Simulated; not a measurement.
```xyz
16

C    -0.4006    0.5200    0.4899
C    -0.9043   -0.5891   -0.1196
C     0.0552   -1.7313   -0.0025
C     0.8325   -1.3429    1.2784
C     0.9718    0.1913    1.0861
C     2.0178    0.4583   -0.0424
Al    1.1098   -0.7037   -1.3752
H    -0.8419    1.5188    0.4666
H    -1.8272   -0.6148   -0.7070
H    -0.3461   -2.7465   -0.0882
H     1.8109   -1.8391    1.3882
H     0.2293   -1.5629    2.1800
H     1.1960    0.7296    2.0216
H     2.0631    1.5300   -0.2931
H     3.0336    0.1487    0.2600
H     0.9988   -0.7325   -2.9550
```

Geometry: B3LYP/def2-SVP.

All numbers below come from an electronic-structure code, isolated molecule in a Gaussian basis; Kohn-Sham density functional theory, functional PBE0.

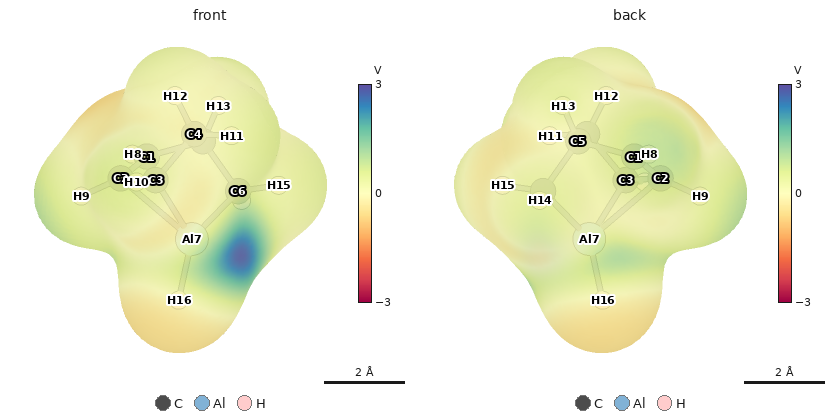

C$_{6}$H$_{9}$Al. The electrostatic potential painted on the density surface at 0.002 e/bohr³, seen from the front and from behind; the colour scale runs from red (negative) to blue (positive).

### Describe the electrostatic potential map.

The most negative region (about −0.6 V, or −14 kcal/mol for a unit charge) lies over the π face of C1 and C2, the most positive (about +2.5 V, or +58 kcal/mol for a unit charge) over Al7.

### What dipole moment does the calculation give?

Its dipole moment is 0.38 D.

Timing: the run behind this (16 atoms in its input) needed 4.5 s (wall time) on 4 threads of Arm Neoverse V2. Launch command: `dft run input.yaml --threads 4 --pin off --max-ram 7830MiB --events-out events.jsonl --progress --plain --runs-dir runs`. The host was shared, so the time is rough. The program was a development build.
